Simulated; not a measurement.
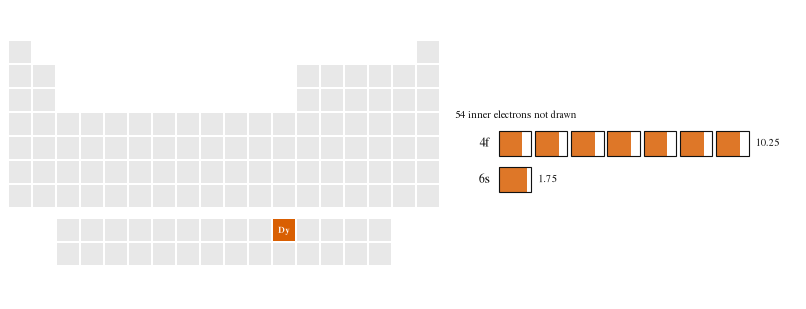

**Figure 1.** Left, the place of dysprosium in the periodic table; right, the outer shells as the input fills them: a box for each of the 2l + 1 orbitals, shaded by the share of the shell that is filled, with the electron count at the right.

**Dy: atomic calculation**

- system: the neutral dysprosium atom in the configuration [Xe] 4f10.25 6s1.75.
- method: scalar-relativistic Kohn-Sham, r2SCAN, spin-unpolarised, spherical densities, finite nucleus (the in-house radial solver)

## Log
```
1s      1   2.0000       -1974.47377972
2s      1   2.0000        -329.57158177
2p      1   6.0000        -292.30227269
3s      1   2.0000         -73.61422116
3p      1   6.0000         -62.11379790
3d      1  10.0000         -47.32025864
4s      1   2.0000         -14.66603920
4p      1   6.0000         -10.86286200
4d      1  10.0000          -5.66186456
4f      1  10.2500          -0.05032115
5s      1   2.0000          -1.80761417
5p      1   6.0000          -0.92845899
6s      1   1.7500          -0.13060976
Etot -12157.390631959393
Ekin 13114.56089380697
Encl -29754.031155413388
Eh 4745.593929038485
Exc -263.5142993914615
err 2.24767101144323e-06
it 15
```

## Orbitals

| orbital | occupation | energy (eV) | ⟨r⟩ (bohr) | outer maximum (bohr) |
| --- | --- | --- | --- | --- |
| 1s | 2 | −53728.2 | 0.02112 | 0.0134 |
| 2s | 2 | −8968.1 | 0.08975 | 0.0760 |
| 2p | 6 | −7954.0 | 0.07946 | 0.0617 |
| 3s | 2 | −2003.1 | 0.2342 | 0.215 |
| 3p | 6 | −1690.2 | 0.2331 | 0.211 |
| 3d | 10 | −1287.6 | 0.2121 | 0.173 |
| 4s | 2 | −399.083 | 0.5303 | 0.494 |
| 4p | 6 | −295.594 | 0.5618 | 0.516 |
| 4d | 10 | −154.067 | 0.6104 | 0.535 |
| 5s | 2 | −49.188 | 1.310 | 1.16 |
| 5p | 6 | −25.265 | 1.552 | 1.33 |
| 6s | 1.75 | −3.554 | 4.298 | 3.62 |
| 4f | 10.25 | −1.369 | 0.9032 | 0.541 |

## Slater integrals of the outer shells (hartree)

| integral | value |
| --- | --- |
| F0(4f,4f) | 1.0681 |
| F2(4f,4f) | 0.4883 |
| F4(4f,4f) | 0.3030 |
| F6(4f,4f) | 0.2171 |
| F0(4f,6s) | 0.2739 |
| G3(4f,6s) | 0.0090 |
| F0(4f,5p) | 0.6888 |
| F2(4f,5p) | 0.2378 |

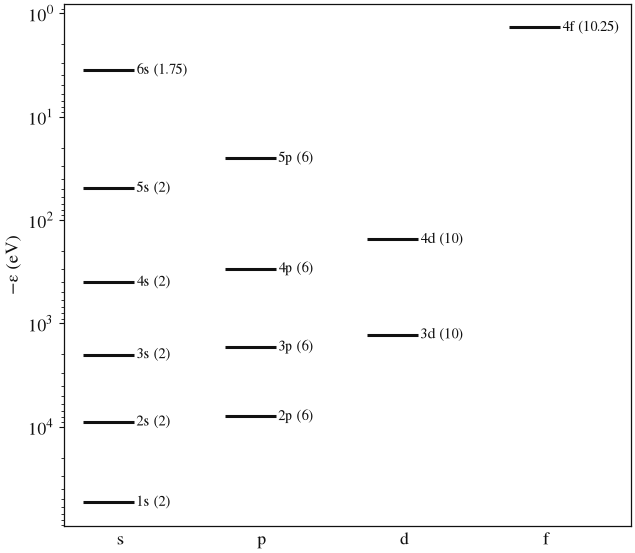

**Figure 2.** All occupied levels, on a logarithmic scale of binding energy, are drawn by angular momentum (occupations in brackets). The highest occupied level is 4f at −1.37 eV. The highest 3 occupied levels, from the top down, are 4f (−1.37 eV), 6s (−3.55 eV), 5p (−25.3 eV).

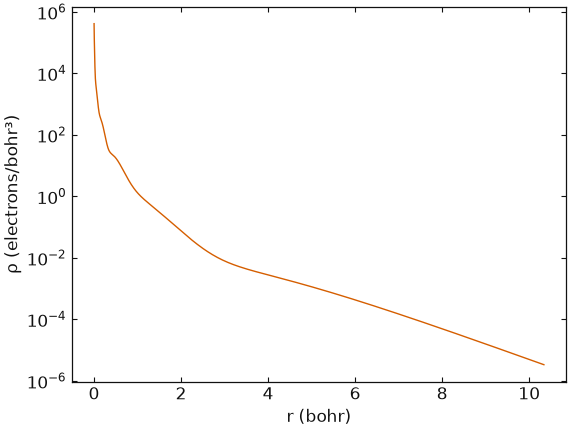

**Figure 3.** The electron density ρ(r) on a logarithmic scale. The density falls from 410000 electrons/bohr³ at the inner end (r = 0.00076 bohr) to 0.001 at r = 5.14 bohr, a common measure of the size of an atom or ion. The steps in the slope mark the shells; the radial density has its minima at 0.028, 0.12 and 0.35 bohr.

## Input file
```
Z 66
configuration [Xe] 4f10.25 6s1.75
relativity scalar-relativistic
functional r2scan,r2scan
spin unpolarised
nucleus finite rms 5.2218 fm
c 137.035999084
```

Energies in input and log are in hartree, lengths in bohr (the nuclear radius in fm).

## Key numbers

- outcome: converged
- total energy: −12157.3906 hartree
- kinetic energy: 13114.5609 hartree
- electron–nucleus energy: −29754.0312 hartree
- Hartree energy: 4745.5939 hartree
- exchange–correlation energy: −263.514299 hartree
- radius at density 0.001 e/bohr³: 5.14 bohr
- SCF iterations: 15
- hardware: 1 CPU thread, shared host

Time and hardware: the run behind this needed 0.12 s on one thread (processor not recorded).
